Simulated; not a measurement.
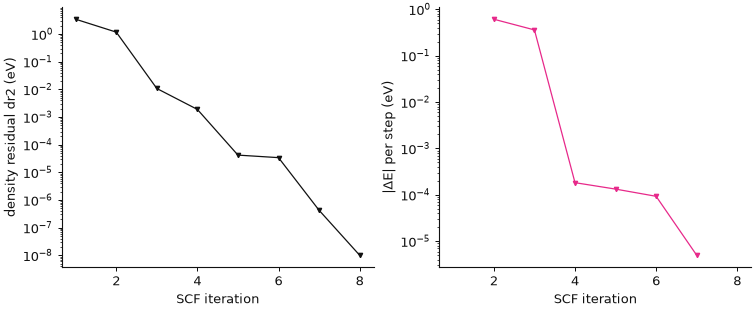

The plot shows the SCF iterations of a calculation: density residual dr2, step-to-step change of the Harris–Foulkes energy. Energy differences below 3 × 10⁻⁶ eV aren't drawn. The starting density is a sum of atomic densities corrected by a trained network.

BeSn2 (3 atoms in the cell), run with an electronic-structure code.

```
crystal:
  lattice:
    - [2.7699115, 0.0, 0.0]
    - [-1.38495575, 2.39881373, 0.0]
    - [0.0, 0.0, 3.43897809]
  atoms:
    - { symbol: Be, position: [0.0, 0.0, 0.5] }
    - { symbol: Sn, position: [0.3333333333, 0.6666666667, 0.7471238594] }
    - { symbol: Sn, position: [0.6666666667, 0.3333333333, 0.2528761406] }
basis:
  ecutwfc: 420
kpoints:
  mp_grid: { grid: [18, 18, 8] }
hamiltonian:
  xc: pbe
scf:
  occupations: { method: gaussian, width: 0.1 }
  max_iter: 50
output:
  forces: true
  eigenvalues: true
  stress: true
```

Run as:
```bash
dft run input.yaml --threads 1 --pin off --max-ram 2560MiB --backend cpu --events-out ev --progress --plain --runs-dir out
```

Did the calculation converge?

Answer. It converged, after 8 iterations. The residual falls at every step.

Is anything amiss with this input?

Answer. The input holds a fault (a lattice far too small). The SCF closed all the same, which doesn't make the results meaningful for the real system.

Time and hardware: the run behind this (3 atoms in its input) took 28 s (wall time) on one thread of Intel Xeon at 2.5 GHz (Skylake/Cascade Lake), with a peak memory of 0.4 GiB. The host was shared with other jobs. The program was a development build.
